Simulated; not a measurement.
# K2Sr: one candidate structure, part 2 of 3

Aim: relax K2Sr from this start, MoSi2 (C11b) type (I4/mmm, No. 139), and see where it ends.

DFT PBE, scalar-relativistic, plane waves, PAW. Earlier steps stand in the parts before.

### 4 The relaxation (candidate A)

Input file input.yaml:

```yaml
crystal:
  lattice:
    - [-2.4586550078, 2.4586550078, 8.1517747056]
    - [2.4586550078, -2.4586550078, 8.1517747056]
    - [2.4586550078, 2.4586550078, -8.1517747056]
  atoms:
    - { symbol: K, position: [0.668602355, 0.668602355, 0.0] }
    - { symbol: K, position: [0.331397645, 0.331397645, 0.0] }
    - { symbol: Sr, position: [0.0, 0.0, 0.0] }
basis:
  ecutwfc: 420
kpoints:
  mp_grid: { grid: [14, 14, 14] }
hamiltonian:
  xc: pbe
scf:
  occupations: { method: gaussian, width: 0.1 }
output:
  forces: true
  stress: true
  eigenvalues: true
relax:
  adjacent_minimum: "off"
  f_tol: 0.01
  max_steps: 80
  cell: { stress_tol: 0.05 }
```

On the command line:

```bash
dft run input.yaml --threads 1 --pin off --max-ram 2560MiB --backend cpu --events-out ev --progress --plain --runs-dir out
```

Output:

```text
Warning: RAYON_NUM_THREADS=1 ignored (pool sized by the plan → 1); use --threads N
basis.fft_grid_basis auto: the FFT boxes are laid along the combinations [[1, 0, 1], [0, 1, 1], [0, 0, 1]] of the cell's own vectors, 4.917, 4.917 and 8.862 Å long. The dense box has 36×36×60 points. Along the cell's own vectors, as sized, it would have 60×60×60, 2.78 times as many. Of the 16 symmetry operations that the crystal satisfies within crystal.symmetry.tolerance (time reversal apart; of a slab, those that keep its plane) the dense box along the cell's own vectors carries 16, and the one as laid loses 12 of those. basis.fft_grid_basis: typed keeps the cell's own vectors: state it where this run's energies or levels are differenced outside the engine with another run's, or held beside a run that keeps those vectors.
Engine: dft, aarch64-unknown-linux-gnu
Pseudopotentials: kind: paw
Pseudopotential: K, paw, valence charge 9, recommended cutoff 420 eV (normal), K.paw
Pseudopotential: Sr, paw, valence charge 10, recommended cutoff 420 eV (normal), Sr.paw
Functional definition: PBE
  parameter kappa = 0.804
  parameter beta = 0.06672455060314922
  exchange = pbe_x(kappa = kappa, mu = beta*pi^2/3)
  correlation = pbe_c(beta = beta)
Crystal: 3 atoms, lattice volume = 197.109 Å³
Basis set: ecut = 420 eV, 3855 PW (Γ), FFT grids on a1+a3, a2+a3, a3, exchange–correlation on 72×72×120 points (8 copies of the dense FFT grid, shifted against one another)
Bands: 18, of which v1, the nominal top of the filled ones, is band 14 counted from 1 (13 counted from 0)
Symmetry: 16 space group operations
Space group: I4/mmm (ITA 139), of the structure as read, at distance tolerance 5.8e-5 Å
k-points: 244 of 2744
Non-local potential: K, projectors of the file, l = 0: 3, l = 1: 2, l = 2: 2
Non-local potential: Sr, projectors of the file, l = 0: 3, l = 1: 2, l = 2: 2
PAW form: soft (Blöchl's): semilocal exchange-correlation on the pseudo side does not see the compensation charge
PAW one-centre angular grid: K, 110 points (default); XC on 64 Gauss nodes
PAW one-centre angular grid: Sr, 110 points (default); XC on 64 Gauss nodes
Initial density: superposition of atomic densities (neutral atoms: chi_scale 0, normalization atom), corrected by the library's trained network
Initial wavefunctions: pseudopotential atomic-orbital guess
Functional: x = pbe(κ = 0.804, μ = 0.2195149727645171), c = pbe(β = 0.06672455060314922)
SCF iter   1: F=—  HF=-6619.453271 eV  |F-HF|=—  |Δ(HF+E_count)|=         —  Δρ=6.45e-4  dr2=9.13e-4  ethr=1.77e-3  ⟨swp⟩=8.4  Hψ=28145  notcnv=0
preconditioner: auto → Kerker (q_TF=auto, 1.971 Å⁻¹)  [metal: Δε(μ)=0.003 eV  Ē_g=1.988 eV  σ=0.100 eV  W_gap=0.02  n_scr=32 (ndim 8)  ℏωp=5.3 eV  f_vac=0.000  D(μ)=3.35/eV (n_scr^D=20)]
SCF iter   2: F=—  HF=-6619.453547 eV  |F-HF|=—  |Δ(HF+E_count)|=   2.76e-4  Δρ=4.18e-4  dr2=1.10e-3  ethr=3.26e-6  ⟨swp⟩=3.0  Hψ=11158  notcnv=0  defer=1
SCF iter   3: F=—  HF=-6619.453707 eV  |F-HF|=—  |Δ(HF+E_count)|=   1.60e-4  Δρ=2.87e-4  dr2=5.95e-4  ethr=3.26e-6  ⟨swp⟩=1.0  Hψ=4392  notcnv=0  defer=1
SCF iter   4: F=—  HF=-6619.453828 eV  |F-HF|=—  |Δ(HF+E_count)|=   1.21e-4  Δρ=4.87e-5  dr2=2.03e-5  ethr=2.13e-6  ⟨swp⟩=2.0  Hψ=4907  notcnv=0  defer=1
SCF iter   5: F=—  HF=-6619.453894 eV  |F-HF|=—  |Δ(HF+E_count)|=   6.61e-5  Δρ=2.05e-5  dr2=1.77e-6  ethr=7.27e-8  ⟨swp⟩=1.9  Hψ=4712  notcnv=0  defer=1
SCF iter   6: F=—  HF=-6619.453895 eV  |F-HF|=—  |Δ(HF+E_count)|=   7.83e-7  Δρ=4.64e-6  dr2=1.08e-7  ethr=6.32e-9  ⟨swp⟩=3.0  Hψ=7323  notcnv=0  defer=1
SCF iter   7: F=-6619.453895 eV  HF=-6619.453895 eV  |F-HF|=1.09e-8  |Δ(HF+E_count)|=   1.59e-8  Δρ=1.95e-6  dr2=1.96e-8  ethr=3.57e-10  ⟨swp⟩=6.7  Hψ=20150  notcnv=0
SCF 1 converged in 7 iterations: F = -6619.453895 eV  dr2 = 1.96e-8
relax step   1: F+E_penalty+E_count = -6619.45389511 eV  Δ(F+E_penalty+E_count) = +0.000e0 eV  max|allowed force component| = 1.216e-2 eV/Å  Δτ_max = 0.0000 Å  P = -0.003 GPa  Ω = 197.109 Å³  (7 SCF iters, dr2 threshold 1.00e-7 eV, accepted)
Crystal: 3 atoms, lattice volume = 197.108 Å³
Initial density: handed on by an earlier stage of this run
Initial wavefunctions: those handed on with the density
iter 1 solved again at ethr=3.14e-7 eV; its pass at ethr=3.10e-3 eV (dr2=8.79e-5 eV) is discarded
SCF iter   1: F=—  HF=-6619.454405 eV  |F-HF|=—  |Δ(HF+E_count)|=         —  Δρ=2.33e-5  dr2=1.00e-5  ethr=3.14e-7  ⟨swp⟩=3.0  Hψ=30974  notcnv=0
preconditioner: auto → Kerker (q_TF=auto, 1.971 Å⁻¹)  [metal: Δε(μ)=0.006 eV  Ē_g=1.988 eV  σ=0.100 eV  W_gap=0.03  n_scr=32 (ndim 8)  ℏωp=5.3 eV  f_vac=0.000  D(μ)=3.34/eV (n_scr^D=20)]
SCF iter   2: F=—  HF=-6619.454471 eV  |F-HF|=—  |Δ(HF+E_count)|=   6.57e-5  Δρ=1.59e-5  dr2=4.99e-6  ethr=3.57e-8  ⟨swp⟩=1.0  Hψ=4494  notcnv=0
SCF iter   3: F=—  HF=-6619.454471 eV  |F-HF|=—  |Δ(HF+E_count)|=   6.52e-7  Δρ=4.01e-6  dr2=1.03e-7  ethr=1.78e-8  ⟨swp⟩=2.0  Hψ=4756  notcnv=0
SCF iter   4: F=-6619.454470 eV  HF=-6619.454471 eV  |F-HF|=5.11e-9  |Δ(HF+E_count)|=   1.41e-8  Δρ=1.65e-6  dr2=1.52e-8  ethr=1.13e-10  ⟨swp⟩=6.4  Hψ=19287  notcnv=0
SCF 2 converged in 4 iterations: F = -6619.454470 eV  dr2 = 1.52e-8
relax step   2: F+E_penalty+E_count = -6619.45447050 eV  Δ(F+E_penalty+E_count) = -5.754e-4 eV  max|allowed force component| = 1.035e-2 eV/Å  Δτ_max = 0.0028 Å  P = -0.002 GPa  Ω = 197.108 Å³  energy of the carried Pulay correction = +8.794e-9 eV  (4 SCF iters, dr2 threshold 3.16e-8 eV, accepted)
Crystal: 3 atoms, lattice volume = 197.116 Å³
Basis set: ecut = 420 eV, 3815 PW (Γ), FFT grids on a1+a3, a2+a3, a3, exchange–correlation on 72×72×120 points (8 copies of the dense FFT grid, shifted against one another)
iter 1 solved again at ethr=3.27e-7 eV; its pass at ethr=3.10e-3 eV (dr2=9.17e-5 eV) is discarded
SCF iter   1: F=—  HF=-6619.454987 eV  |F-HF|=—  |Δ(HF+E_count)|=         —  Δρ=2.07e-5  dr2=7.63e-6  ethr=3.27e-7  ⟨swp⟩=3.1  Hψ=30849  notcnv=0
preconditioner: auto → Kerker (q_TF=auto, 1.971 Å⁻¹)  [metal: Δε(μ)=0.006 eV  Ē_g=1.988 eV  σ=0.100 eV  W_gap=0.04  n_scr=32 (ndim 8)  ℏωp=5.3 eV  f_vac=0.000  D(μ)=3.34/eV (n_scr^D=20)]
SCF iter   2: F=—  HF=-6619.455055 eV  |F-HF|=—  |Δ(HF+E_count)|=   6.76e-5  Δρ=1.46e-5  dr2=3.88e-6  ethr=2.73e-8  ⟨swp⟩=1.1  Hψ=4545  notcnv=0
SCF iter   3: F=—  HF=-6619.455054 eV  |F-HF|=—  |Δ(HF+E_count)|=   4.12e-7  Δρ=4.16e-6  dr2=8.29e-8  ethr=1.38e-8  ⟨swp⟩=2.0  Hψ=4776  notcnv=0
SCF iter   4: F=-6619.455054 eV  HF=-6619.455054 eV  |F-HF|=3.15e-9  |Δ(HF+E_count)|=   1.03e-8  Δρ=1.51e-6  dr2=1.16e-8  ethr=1.21e-10  ⟨swp⟩=6.3  Hψ=18851  notcnv=0
SCF 3 converged in 4 iterations: F = -6619.455054 eV  dr2 = 1.16e-8
relax step   3: F+E_penalty+E_count = -6619.45505417 eV  Δ(F+E_penalty+E_count) = -5.837e-4 eV  max|allowed force component| = 8.986e-3 eV/Å  Δτ_max = 0.0024 Å  P = -0.001 GPa  Ω = 197.116 Å³  energy of the carried Pulay correction = -3.451e-8 eV  (4 SCF iters, dr2 threshold 3.38e-8 eV, accepted)
[... from here on, the SCF cycles and remarks between the steps are left out ...]
relax step   4: F+E_penalty+E_count = -6619.45565230 eV  Δ(F+E_penalty+E_count) = -5.981e-4 eV  max|allowed force component| = 7.949e-3 eV/Å  Δτ_max = 0.0020 Å  P = -0.001 GPa  Ω = 197.131 Å³  energy of the carried Pulay correction = -1.105e-7 eV  (4 SCF iters, dr2 threshold 3.58e-8 eV, accepted)
relax step   5: F+E_penalty+E_count = -6619.45626902 eV  Δ(F+E_penalty+E_count) = -6.167e-4 eV  max|allowed force component| = 7.166e-3 eV/Å  Δτ_max = 0.0018 Å  P = -0.001 GPa  Ω = 197.149 Å³  energy of the carried Pulay correction = -2.061e-7 eV  (4 SCF iters, dr2 threshold 3.76e-8 eV, accepted)
relax step   6: F+E_penalty+E_count = -6619.45690731 eV  Δ(F+E_penalty+E_count) = -6.383e-4 eV  max|allowed force component| = 6.580e-3 eV/Å  Δτ_max = 0.0016 Å  P = -0.001 GPa  Ω = 197.169 Å³  energy of the carried Pulay correction = -3.121e-7 eV  (4 SCF iters, dr2 threshold 3.92e-8 eV, accepted)
relax step   7: F+E_penalty+E_count = -6619.47038539 eV  Δ(F+E_penalty+E_count) = -1.348e-2 eV  max|allowed force component| = 5.718e-3 eV/Å  Δτ_max = 0.0299 Å  P = +0.012 GPa  Ω = 197.162 Å³  energy of the carried Pulay correction = -2.746e-7 eV  (6 SCF iters, dr2 threshold 4.08e-8 eV, accepted)
relax step   8: F+E_penalty+E_count = -6619.47180546 eV  Δ(F+E_penalty+E_count) = -1.420e-3 eV  max|allowed force component| = 2.599e-3 eV/Å  Δτ_max = 0.0013 Å  P = +0.007 GPa  Ω = 197.289 Å³  energy of the carried Pulay correction = -9.407e-7 eV  (3 SCF iters, dr2 threshold 9.61e-8 eV, accepted)
relax step   9: F+E_penalty+E_count = -6619.47325596 eV  Δ(F+E_penalty+E_count) = -1.451e-3 eV  max|allowed force component| = 1.896e-4 eV/Å  Δτ_max = 0.0006 Å  P = +0.003 GPa  Ω = 197.378 Å³  energy of the carried Pulay correction = -1.407e-6 eV  (3 SCF iters, dr2 threshold 9.44e-8 eV, accepted)
relax step  10: F+E_penalty+E_count = -6619.47474244 eV  Δ(F+E_penalty+E_count) = -1.486e-3 eV  max|allowed force component| = 1.640e-3 eV/Å  Δτ_max = 0.0001 Å  P = +0.001 GPa  Ω = 197.437 Å³  energy of the carried Pulay correction = -1.714e-6 eV  (3 SCF iters, dr2 threshold 9.41e-8 eV, accepted)
relax step  11: F+E_penalty+E_count = -6619.47626695 eV  Δ(F+E_penalty+E_count) = -1.525e-3 eV  max|allowed force component| = 3.058e-3 eV/Å  Δτ_max = 0.0003 Å  P = -0.000 GPa  Ω = 197.474 Å³  energy of the carried Pulay correction = -1.904e-6 eV  (3 SCF iters, dr2 threshold 9.48e-8 eV, accepted)
relax step  12: F+E_penalty+E_count = -6619.47782549 eV  Δ(F+E_penalty+E_count) = -1.559e-3 eV  max|allowed force component| = 4.165e-3 eV/Å  Δτ_max = 0.0007 Å  P = -0.001 GPa  Ω = 197.494 Å³  energy of the carried Pulay correction = -2.009e-6 eV  (3 SCF iters, dr2 threshold 9.61e-8 eV, accepted)
relax step  13: F+E_penalty+E_count = -6619.47941072 eV  Δ(F+E_penalty+E_count) = -1.585e-3 eV  max|allowed force component| = 5.039e-3 eV/Å  Δτ_max = 0.0009 Å  P = -0.001 GPa  Ω = 197.501 Å³  energy of the carried Pulay correction = -2.049e-6 eV  (3 SCF iters, dr2 threshold 9.77e-8 eV, accepted)
relax step  14: F+E_penalty+E_count = -6619.48101354 eV  Δ(F+E_penalty+E_count) = -1.603e-3 eV  max|allowed force component| = 5.721e-3 eV/Å  Δτ_max = 0.0011 Å  P = -0.001 GPa  Ω = 197.500 Å³  energy of the carried Pulay correction = -2.043e-6 eV  (4 SCF iters, dr2 threshold 9.91e-8 eV, accepted)
relax step  15: F+E_penalty+E_count = -6619.48262448 eV  Δ(F+E_penalty+E_count) = -1.611e-3 eV  max|allowed force component| = 6.280e-3 eV/Å  Δτ_max = 0.0012 Å  P = -0.001 GPa  Ω = 197.492 Å³  energy of the carried Pulay correction = -2.002e-6 eV  (4 SCF iters, dr2 threshold 1.00e-7 eV, accepted)
relax step  16: F+E_penalty+E_count = -6619.48423434 eV  Δ(F+E_penalty+E_count) = -1.610e-3 eV  max|allowed force component| = 6.724e-3 eV/Å  Δτ_max = 0.0014 Å  P = +0.000 GPa  Ω = 197.480 Å³  energy of the carried Pulay correction = -1.936e-6 eV  (4 SCF iters, dr2 threshold 1.01e-7 eV, accepted)
relax step  17: F+E_penalty+E_count = -6619.50064625 eV  Δ(F+E_penalty+E_count) = -1.641e-2 eV  max|allowed force component| = 3.184e-3 eV/Å  Δτ_max = 0.0213 Å  P = +0.016 GPa  Ω = 197.027 Å³  energy of the carried Pulay correction = +4.321e-7 eV  (6 SCF iters, dr2 threshold 1.02e-7 eV, accepted)
relax step  18: F+E_penalty+E_count = -6619.51285623 eV  Δ(F+E_penalty+E_count) = -1.221e-2 eV  max|allowed force component| = 2.030e-4 eV/Å  Δτ_max = 0.0188 Å  P = +0.027 GPa  Ω = 196.145 Å³  energy of the carried Pulay correction = +5.060e-6 eV  (6 SCF iters, dr2 threshold 1.02e-7 eV, accepted)
relax step  19: F+E_penalty+E_count = -6619.51524232 eV  Δ(F+E_penalty+E_count) = -2.386e-3 eV  max|allowed force component| = 2.714e-3 eV/Å  Δτ_max = 0.0125 Å  P = +0.010 GPa  Ω = 195.290 Å³  energy of the carried Pulay correction = +9.571e-6 eV  (6 SCF iters, dr2 threshold 4.75e-8 eV, accepted)
relax step  20: F+E_penalty+E_count = -6619.51579270 eV  Δ(F+E_penalty+E_count) = -5.504e-4 eV  max|allowed force component| = 8.635e-4 eV/Å  Δτ_max = 0.0035 Å  P = -0.041 GPa  Ω = 197.482 Å³  energy of the carried Pulay correction = -1.948e-6 eV  (6 SCF iters, dr2 threshold 8.44e-9 eV, accepted)
relax step  21: F+E_penalty+E_count = -6619.51601381 eV  Δ(F+E_penalty+E_count) = -2.211e-4 eV  max|allowed force component| = 2.121e-4 eV/Å  Δτ_max = 0.0035 Å  P = -0.006 GPa  Ω = 196.353 Å³  energy of the carried Pulay correction = +3.969e-6 eV  (5 SCF iters, dr2 threshold 9.60e-9 eV, accepted)
relax step  22: F+E_penalty+E_count = -6619.52235386 eV  Δ(F+E_penalty+E_count) = -6.340e-3 eV  max|allowed force component| = 3.614e-4 eV/Å  Δτ_max = 0.0000 Å  P = +0.047 GPa  Ω = 196.353 Å³  stress off target by 1.36e-1 GPa  SCF on the basis re-selected at this cell (its energy is not comparable with the rows above)  (7 SCF iters)
relax step  23: F+E_penalty+E_count = -6619.52441099 eV  Δ(F+E_penalty+E_count) = -2.057e-3 eV  max|allowed force component| = 2.220e-3 eV/Å  Δτ_max = 0.0108 Å  P = +0.024 GPa  Ω = 197.311 Å³  energy of the carried Pulay correction = -5.856e-6 eV  (5 SCF iters, dr2 threshold 4.61e-8 eV, accepted)
relax step  24: F+E_penalty+E_count = -6619.52491053 eV  Δ(F+E_penalty+E_count) = -4.995e-4 eV  max|allowed force component| = 3.526e-3 eV/Å  Δτ_max = 0.0019 Å  P = -0.002 GPa  Ω = 198.153 Å³  energy of the carried Pulay correction = -1.096e-5 eV  (6 SCF iters, dr2 threshold 1.10e-8 eV, accepted)
Basis set: ecut = 420 eV, 3907 PW (Γ), FFT grids on a1+a3, a2+a3, a3, exchange–correlation on 60×60×150 points (8 copies of the dense FFT grid, shifted against one another)
iter 1 solved again at ethr=4.60e-6 eV; its pass at ethr=3.10e-3 eV (dr2=1.29e-3 eV) is discarded
SCF iter   1: F=—  HF=-6619.524931 eV  |F-HF|=—  |Δ(HF+E_count)|=         —  Δρ=1.07e-5  dr2=4.36e-8  ethr=4.60e-6  ⟨swp⟩=2.9  Hψ=37512  notcnv=0
eigensolver tolerance schedule: the retry pair's looser diagonalisation over-reported the residual by 29539.44 of it (diagonalisation noise at an unbounded share of the residual, at the tolerance the schedule requests for it); recorded, not acted on — ethr = c·dr2/N_el stays at c = 1.0e-1
preconditioner: auto → Kerker (q_TF=auto, 1.969 Å⁻¹)  [metal: Δε(μ)=0.004 eV  Ē_g=1.970 eV  σ=0.100 eV  W_gap=0.02  n_scr=22 (ndim 8)  ℏωp=5.3 eV  f_vac=0.000  D(μ)=3.66/eV (n_scr^D=22)]
SCF iter   2: F=—  HF=-6619.524927 eV  |F-HF|=—  |Δ(HF+E_count)|=   4.86e-6  Δρ=5.43e-6  dr2=1.02e-8  ethr=1.56e-10  ⟨swp⟩=3.9  Hψ=12805  notcnv=0
SCF iter   3: F=—  HF=-6619.524927 eV  |F-HF|=—  |Δ(HF+E_count)|=   1.16e-7  Δρ=3.08e-6  dr2=3.25e-9  ethr=3.65e-11  ⟨swp⟩=2.3  Hψ=7835  notcnv=0
SCF iter   4: F=—  HF=-6619.524927 eV  |F-HF|=—  |Δ(HF+E_count)|=   5.54e-8  Δρ=2.17e-7  dr2=1.56e-10  ethr=1.16e-11  ⟨swp⟩=2.0  Hψ=7855  notcnv=0
SCF iter   5: F=—  HF=-6619.524927 eV  |F-HF|=—  |Δ(HF+E_count)|=  2.55e-11  Δρ=8.73e-8  dr2=3.35e-11  ethr=1.00e-12  ⟨swp⟩=8.4  Hψ=24232  notcnv=0
SCF iter   6: F=-6619.524927 eV  HF=-6619.524927 eV  |F-HF|=1.82e-12  |Δ(HF+E_count)|=  7.28e-12  Δρ=2.18e-8  dr2=2.28e-12  ethr=1.00e-12  ⟨swp⟩=6.0  Hψ=19090  notcnv=0
SCF 25 converged in 6 iterations: F = -6619.524927 eV  dr2 = 2.28e-12
relax step  25: F+E_penalty+E_count = -6619.52492668 eV  Δ(F+E_penalty+E_count) = -1.615e-5 eV  max|allowed force component| = 3.529e-3 eV/Å  Δτ_max = 0.0000 Å  P = -0.002 GPa  Ω = 198.153 Å³  stress off target by 7.95e-3 GPa  SCF on the basis re-selected at this cell (its energy is not comparable with the rows above)  (6 SCF iters)
basis re-selected at this cell: Δ(F+E_penalty+E_count) = -1.615e-5 eV, ΔP = +0.000 GPa vs the last step (what re-selecting the basis moved, of the pressure what is left beyond the Pulay correction that the steps carried, after the strain that the cell walked since its last selection, with what the two solves' SCF thresholds leave and, on support functions, any second-order correction that the steps lacked; it is no measure of the basis error at this ecutwfc). The dense FFT grid was sized anew with the basis: this SCF ran on 30×30×75 points, the steps before it on 30×30×72, so part of this shift can come from that change (see relax.cell in the input reference). This SCF's stress stands 7.95e-3 GPa from its target on what of the cell is left free (relax.cell.stress_tol is 5.00e-2 GPa) and its largest allowed force component is 3.53e-3 eV/Å (relax.f_tol is 1.00e-2 eV/Å): within both
SCF converged after 6 iterations
Free energy (F): -6619.524927 eV
Harris-Foulkes:  -6619.524927 eV  (|F-HF|=1.82e-12)
Internal energy: -6619.506631 eV  (E = F + TS)
E sigma→0 (E₀):  -6619.515779 eV
Entropy (-TS):   -0.018295 eV (-6.098 meV/atom)
Fermi energy:    2.730778 eV
--- Per-component energies (eV) ---
  E_band       = -428.103593
  E_kinetic    = 744.984986
  E_local      = -2294.853920  (includes V_loc(G=0)·N_el)
  E_nonlocal   = 229.017578
  E_hartree    = 738.086999
  E_xc         = -438.348791
  E_vxc        = -484.787363  (∫ρ·V_xc dr)
  E_paw        = -4258.482227  (= ΣΔE_a)
  E_vpaw       = -98.638853  (= ΣTr[D̂ρ^β])
  E_aug_tail   = -0.000008  (compensation charges beyond the density's cutoff)
  E_ewald      = -1339.911249
  E_smearing   = -0.018295  (= −TS)
  E_closure    = 0.000000  (closes the sum)
  Σ components = -6619.524927   (vs F -6619.524927, Δ=0.00e0)
--- Forces (eV/Å), atoms counted from 1 ---
  atom   1  K      0.00000000    -0.00000000    -0.00352909
  atom   2  K      0.00000000     0.00000000     0.00352909
  atom   3  Sr     0.00000000     0.00000000    -0.00000000
  max |Σ_I F_I| component: 4.34e-19 eV/Å
--- Stress (GPa, compression-positive) ---
        0.000545      -0.000000       0.000000
       -0.000000       0.000545       0.000000
        0.000000       0.000000      -0.007947
  P = ⅓ Tr σ = -0.0023 GPa (-0.023 kbar)
--- Band table (eV; the first three rows and the last of 244) ---
  k-point 0: bands = ["-34.4300", "-29.1345", "-29.1325", "-16.4150", "-16.3336", "-16.3336", "-12.6307", "-12.5983", "-12.5983", "-12.5974", "-12.5905", "-12.5905", "-0.0691", "1.5843", "1.7946", "3.6660", "4.0849", "5.1506"]
  k-point 1: bands = ["-34.4297", "-29.1341", "-29.1322", "-16.4142", "-16.3374", "-16.3371", "-12.6294", "-12.6034", "-12.6017", "-12.5953", "-12.5944", "-12.5937", "0.0295", "1.6743", "1.8668", "3.6858", "4.1082", "5.0300"]
  k-point 2: bands = ["-34.4288", "-29.1329", "-29.1314", "-16.4120", "-16.3477", "-16.3469", "-12.6262", "-12.6126", "-12.6115", "-12.6045", "-12.6026", "-12.5947", "0.3195", "1.9380", "2.0749", "3.7436", "4.1583", "4.8603"]
  k-point 243: bands = ["-34.4300", "-29.1345", "-29.1325", "-16.4150", "-16.3336", "-16.3336", "-12.6298", "-12.5983", "-12.5982", "-12.5982", "-12.5905", "-12.5905", "0.0709", "0.8771", "2.8049", "3.4789", "3.6599", "5.5546"]
--- Relaxed structure (23 steps of the walk, 23 accepted, 2 SCFs on fresh bases) ---
  F+E_penalty+E_count = -6619.52492668 eV   max|allowed force component| = 3.529e-3 eV/Å   (the final SCF, on the basis selected at the relaxed cell)
  cell:  # Å, volume = 198.1534 Å³
    - [-2.1806413823212076, 2.1806413823212076, 10.417726759884577]
    - [2.1806413823212076, -2.1806413823212076, 10.417726759884577]
    - [2.1806413823212076, 2.1806413823212076, -10.417726759884577]
  atoms:
    - { symbol: K, position: [0.6618948728428927, 0.6618948728428927, -1.6763730977707937e-34] }
    - { symbol: K, position: [0.3381051271571069, 0.3381051271571069, -1.1524485575620122e-34] }
    - { symbol: Sr, position: [-9.033051109396921e-20, -9.033051109396923e-20, -2.977635655956467e-35] }
```

It took 14 min on 1 thread of Arm Neoverse V2, shared host; peak memory 0.93 GiB.

Step by step:

```csv
step,E - E(step 1) (eV/cell),largest force component (eV/Å),pressure (GPa),volume (Å³)
1,0.0000,0.0122,0.00,197.11
2,-0.0006,0.0104,0.00,197.11
3,-0.0012,0.0090,0.00,197.12
4,-0.0018,0.0079,0.00,197.13
5,-0.0024,0.0072,0.00,197.15
6,-0.0030,0.0066,0.00,197.17
7,-0.0165,0.0057,0.01,197.16
8,-0.0179,0.0026,0.01,197.29
9,-0.0194,0.0002,0.00,197.38
10,-0.0208,0.0016,0.00,197.44
11,-0.0224,0.0031,0.00,197.47
12,-0.0239,0.0042,0.00,197.49
13,-0.0255,0.0050,0.00,197.50
14,-0.0271,0.0057,0.00,197.50
15,-0.0287,0.0063,0.00,197.49
16,-0.0303,0.0067,0.00,197.48
17,-0.0468,0.0032,0.02,197.03
18,-0.0590,0.0002,0.03,196.15
19,-0.0613,0.0027,0.01,195.29
20,-0.0619,0.0009,-0.04,197.48
21,-0.0621,0.0002,-0.01,196.35
22,-0.0685,0.0004,0.05,196.35
23,-0.0705,0.0022,0.02,197.31
24,-0.0710,0.0035,0.00,198.15
25,-0.0710,0.0035,0.00,198.15
```

Step 1 is the start. Steps 22, 25 each repeat the geometry before them on a plane-wave basis chosen anew, so the energy can jump there without any move.

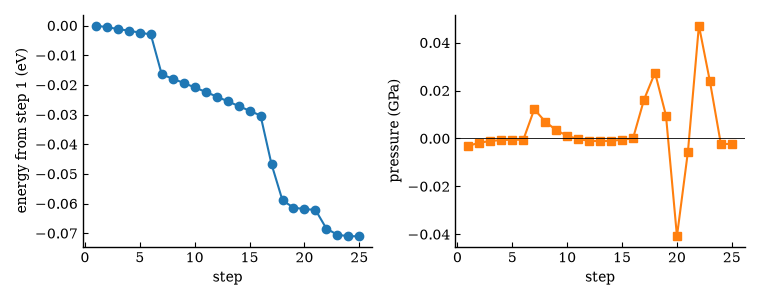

Energy and pressure along the relaxation.

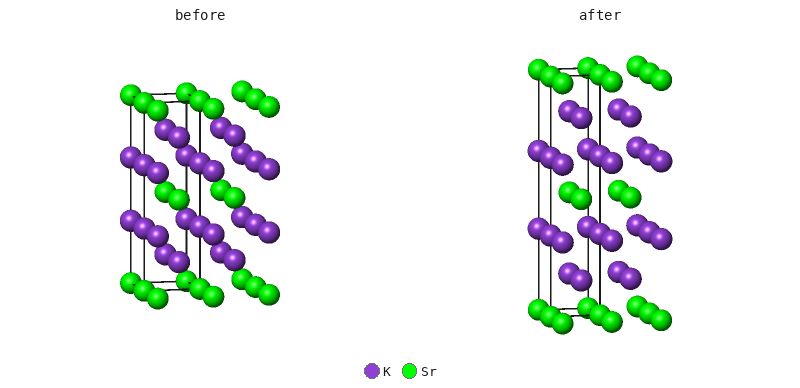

Before and after, at one scale.

Lengths and angles in the start's conventional setting:

|  | before | after | change |
| --- | --- | --- | --- |
| a (Å) | 4.917 | 4.361 | -11.3 % |
| b (Å) | 4.917 | 4.361 | -11.3 % |
| c (Å) | 16.304 | 20.835 | +27.8 % |
| volume (Å³/atom) | 65.70 | 66.05 | +0.5 % |
| shortest distance (Å) | 4.374 | 4.361 | -0.3 % |
| space group (0.01 Å) | I4/mmm | I4/mmm | same |

The run keeps the 16 symmetry operations of the start, so it could not have lowered the symmetry.

(Part 2 of 3 ends here.)
